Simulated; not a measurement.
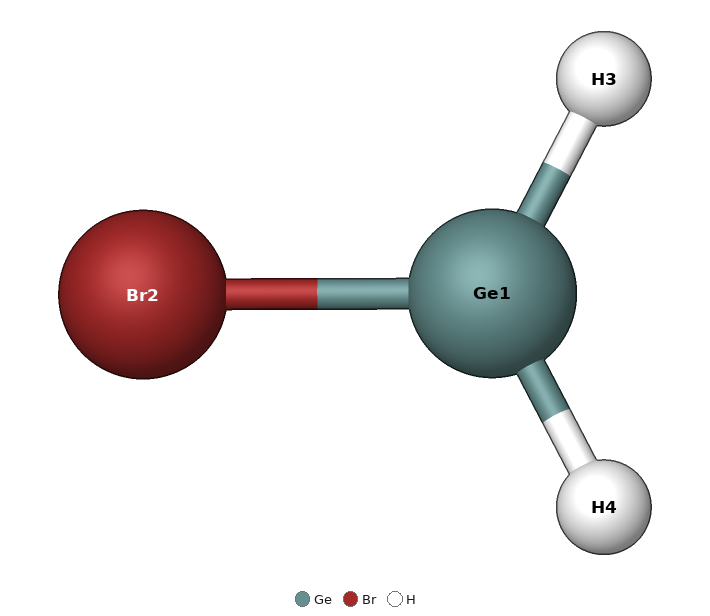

Numbered structure. The species has charge +1 and is a spin singlet. The geometry was computed by an optimisation with PBE0-D4/def2-TZVP. No frequency run is at hand to confirm it as a minimum.

Estimate the angles Br2–Ge1–H3, H3–Ge1–H4.

| angle | degrees |
| --- | --- |
| Br2–Ge1–H3 | 117.3 |
| H3–Ge1–H4 | 125.3 |

The PBE0-D4/def2-TZVP relaxation behind this (4 atoms in its input) needed 7 s of wall time on 2 threads of Intel Xeon 6975P-C. The host was shared, so the time is rough. The program was a development build.
